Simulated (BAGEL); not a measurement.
# UHF/def2-SVP (density fitting with qzvpp-jkfit) run of GeOF3 (SMILES [O][Ge]([F])([F])[F])

What is the electronic atomisation energy of GeOF3 at UHF/def2-SVP (density fitting with qzvpp-jkfit)? 

Program for the calculation: BAGEL 1.2.2.

15 further runs of the same task are left out: 3 that didn't finish, 12 set aside as unsound or not needed.

## (1) Starting point

The species is GeOF3 (5 atoms), meant as a doublet with charge 0. As SMILES, `[O][Ge]([F])([F])[F]`. The coordinates come from a PBE0-D4/def2-TZVP relaxation.

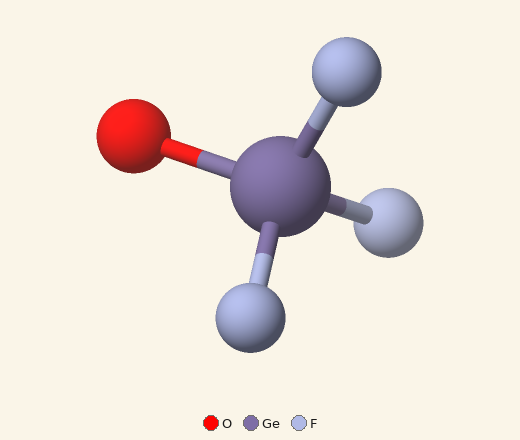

Viewed from a chosen angle; oxygen red, germanium purple, fluorine light blue.

## (2) The energy at UHF/def2-SVP (density fitting with qzvpp-jkfit)

File input.json:

```json
{ "bagel" : [

{
  "title" : "molecule",
  "basis" : "svp",
  "df_basis" : "qzvpp-jkfit",
  "angstrom" : true,
  "geometry" : [
    { "atom" : "O", "xyz" : [   -0.574400,    0.094600,    1.657500 ] },
    { "atom" : "Ge", "xyz" : [    0.003900,   -0.010400,   -0.012400 ] },
    { "atom" : "F", "xyz" : [    1.388600,   -0.991000,   -0.000200 ] },
    { "atom" : "F", "xyz" : [   -1.154500,   -0.688300,   -1.051300 ] },
    { "atom" : "F", "xyz" : [    0.386300,    1.521400,   -0.635000 ] }
  ]
},
{
  "title" : "uhf",
  "nopen" : 1
},
{
  "title" : "print",
  "file" : "orbitals.molden",
  "orbitals" : true
}

]}
```

Started as:

```sh
BAGEL_NUM_THREADS=1 BAGEL input.json > input.out
```

What it wrote:

```text
* using 1 threads per process

  ===============================================================
  ===============================================================

  *** Geometry ***

  { "atom" : "O", "xyz" : [     -1.085459,      0.178768,      3.132221 ] },
  { "atom" : "Ge", "xyz" : [      0.007370,     -0.019653,     -0.023433 ] },
  { "atom" : "F", "xyz" : [      2.624074,     -1.872719,     -0.000378 ] },
  { "atom" : "F", "xyz" : [     -2.181689,     -1.300698,     -1.986669 ] },
  { "atom" : "F", "xyz" : [      0.730001,      2.875029,     -1.199976 ] },

  Number of auxiliary basis functions:      574

  Since a DF basis is specified, we compute 2- and 3-index integrals:
    o Being stored without compression. Storage requirement is 0.036 GB

  Number of basis functions:       88
  Number of electrons      :       67

    * METHOD: MOLECULE                             0.29

  *** Open-shell HF ***

  === Nuclear Repulsion ===
   432.7578372718

      * DIIS with orbital gradients will be used.

  === UHF iteration (svp) ===
      0      -2447.74996073          0.04490467           0.27
      1      -2447.92881769          0.02982009           0.27
      2      -2447.99847852          0.01940115           0.26
[... 33 lines of this table left out ...]
     36      -2448.04923238          0.00000001           0.26
    * SCF iteration converged.

    * S^2 (UHF) is 0.7561

    * Permanent dipole moment:
           (    0.082287,    -0.030077,    -0.148264) a.u.

    * METHOD: UHF                                 10.07

    * METHOD: PRINT                                0.01

  ===============================================================
```

It took 11 s on 1 thread of Arm Neoverse V2, shared host; peak memory 0.15 GiB.

## (3) The F atom at the same level

File job.json:

```json
{ "bagel": [

{
  "title": "molecule",
  "basis": "svp",
  "df_basis": "qzvpp-jkfit",
  "angstrom": true,
  "geometry": [
    { "atom": "F", "xyz": [    0.000000,    0.000000,    0.000000 ] }
  ]
},
{
  "title": "uhf",
  "nopen": 1
},
{
  "title": "print",
  "file": "orbitals.molden",
  "orbitals": true
}

]}
```

Started as:

```sh
BAGEL_NUM_THREADS=1 BAGEL job.json > job.out
```

What it wrote:

```text
* using 1 threads per process

  ===============================================================
  ===============================================================

  *** Geometry ***

  { "atom" : "F", "xyz" : [      0.000000,      0.000000,      0.000000 ] },

  Number of auxiliary basis functions:       77

  Since a DF basis is specified, we compute 2- and 3-index integrals:
    o Being stored without compression. Storage requirement is 0.000 GB

  Number of basis functions:       14
  Number of electrons      :        9

    * METHOD: MOLECULE                             0.01

  *** Open-shell HF ***

  === Nuclear Repulsion ===
     0.0000000000

      * DIIS with orbital gradients will be used.

  === UHF iteration (svp) ===
      0        -99.27322272          0.02771651           0.00
      1        -99.28287773          0.01006140           0.00
      2        -99.28383187          0.00365055           0.00
      3        -99.28395943          0.00065497           0.00
      4        -99.28398468          0.00009733           0.00
      5        -99.28398600          0.00000460           0.00
      6        -99.28398606          0.00000148           0.00
      7        -99.28398607          0.00000052           0.00
      8        -99.28398607          0.00000005           0.00
      9        -99.28398607          0.00000000           0.00
    * SCF iteration converged.

    * S^2 (UHF) is 0.7524

    * Permanent dipole moment:
           (    0.000000,    -0.000000,    -0.000000) a.u.

    * METHOD: UHF                                  0.02

    * METHOD: PRINT                                0.00

  ===============================================================
```

Run time: 0.18 s. Hardware: 1 thread of Arm Neoverse V2, shared host.

## (4) The Ge atom at the same level

File calc.json:

```json
{ "bagel": [

{
  "title": "molecule",
  "basis": "svp",
  "df_basis": "qzvpp-jkfit",
  "angstrom": true,
  "geometry": [
    { "atom": "Ge", "xyz": [    0.000000,    0.000000,    0.000000 ] }
  ]
},
{
  "title": "uhf",
  "nopen": 2
},
{
  "title": "print",
  "file": "orbitals.molden",
  "orbitals": true
}

]}
```

Run the same way, it converges to -2075.05800 Eh (log not shown).

## (5) The O atom

File job.json:

```json
{ "bagel": [

{
  "title": "molecule",
  "basis": "svp",
  "df_basis": "qzvpp-jkfit",
  "angstrom": "true",
  "geometry": [
    { "atom": "O", "xyz": [       0.000000,       0.000000,       0.000000 ] }
  ]
},

{
  "title": "uhf",
  "nopen": 2
},

{
  "title": "print",
  "file": "orbitals.molden",
  "orbitals": "true"
}

]}
```

Run the same way, it converges to -74.72006 Eh (log not shown).

## (6) Summary of results

Level: UHF/def2-SVP (density fitting with qzvpp-jkfit).

| quantity | value |
| --- | --- |
| molecule: total energy | -2448.04923 Eh |
| molecule: dipole moment | 0.44 D |
| molecule: ⟨S²⟩ | 0.756 |
| F atom: total energy | -99.28399 Eh |
| F atom: dipole moment | 0.00 D |
| F atom: ⟨S²⟩ | 0.752 |
| Ge atom: total energy | -2075.05800 Eh |
| Ge atom: dipole moment | 0.00 D |
| Ge atom: ⟨S²⟩ | 2.009 |
| O atom: total energy | -74.72006 Eh |
| O atom: dipole moment | 0.00 D |
| O atom: ⟨S²⟩ | 2.005 |
| electronic atomisation energy | 11.407 eV |

In words: Taking the molecule apart into free atoms costs 11.41 eV (263 kcal/mol), before zero-point energy and without spin-orbit coupling. Hartree–Fock lacks the correlation of the bonding pairs, which as a rule makes this value much too low; in minimal bases other errors can mask that.
